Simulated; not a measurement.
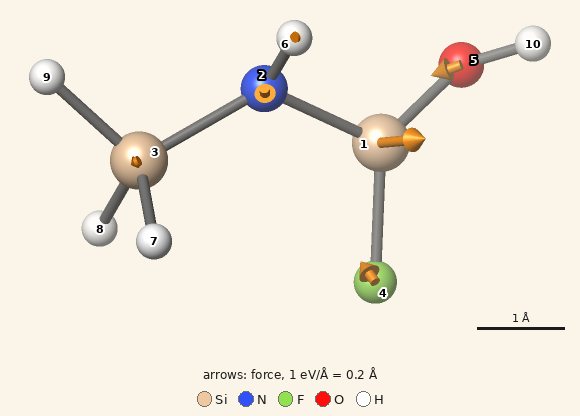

Starting geometry of Si₂NH₅OF (multiplicity 2) with the computed forces as orange arrows. The picture is a ball-and-stick view, seen at a tilt.

It is one of the separated products of a reaction.

The calculation used an electronic-structure code, UKS PBE0-D4/def2-TZVP.

Input
```yaml
crystal:
  periodic: [false, false, false]
  atoms:
    - {symbol: Si, position_ang: [0.927390, 0.328559, 1.273296]}
    - {symbol: N, position_ang: [-0.393033, 1.193074, 0.482261]}
    - {symbol: Si, position_ang: [-2.083237, 0.805290, 0.520807]}
    - {symbol: F, position_ang: [0.398287, -0.764762, 2.359466]}
    - {symbol: O, position_ang: [2.481789, 0.165920, 0.651202]}
    - {symbol: H, position_ang: [-0.228675, 2.191501, 0.539767]}
    - {symbol: H, position_ang: [-2.763109, 1.207426, 1.781932]}
    - {symbol: H, position_ang: [-2.220045, -0.670033, 0.378065]}
    - {symbol: H, position_ang: [-2.796564, 1.460435, -0.608672]}
    - {symbol: H, position_ang: [3.074545, 0.790665, 1.078339]}
basis:
  gaussian: {orbitals: def2-TZVP}
magnetization: {spin_polarized: true, initial_magnetization: 1}
hamiltonian: {xc: pbe0, dispersion: d4}
relax: {f_tol: 0.005, max_steps: 200}
```

Run as
```bash
dft run in.yaml --threads 4 --pin off --events-out ev --progress --plain --max-ram 66560MiB --backend cuda --devices 0, --max-vram 37GiB
```

### Is this structure relaxed? If not, where do the atoms go?

It isn't relaxed: the largest force vector, on Si1, is 4.11 eV/Å. The final displacements have little in common with the starting forces (cosine between the two patterns 0.24). Over 27 accepted moves (29 points after the start) the energy falls by 115.2 kJ/mol. The largest force component goes from 3.1 to 0.0033 eV/Å. The line search rejected the trial steps at points 6, 26 of the run, counted from 0. The largest move after the best rigid fit is that of H6, 1.21 Å. Largest moves by element: H 1.21 Å, Si 0.57 Å, O 0.42 Å, F 0.33 Å, N 0.16 Å. Near-neighbour distances that change, for instance: Si1–N2 1.765 → 1.705 Å, Si1–O5 1.682 → 1.641 Å, Si1–F4 1.629 → 1.603 Å, Si3–H7 1.488 → 1.482 Å. Among the angles between lasting bonds that change: N2–Si1–O5 124.9° → 106.1°, Si1–O5–H10 110.0° → 117.0°, F4–Si1–O5 118.8° → 112.0°.

Timing: the PBE0-D4/def2-TZVP relaxation behind this (10 atoms in its input) took 67 s of wall time on one NVIDIA H100 GPU, with 4 threads of AMD EPYC 7R13. The host and GPU were shared with other jobs. The program was a development build.
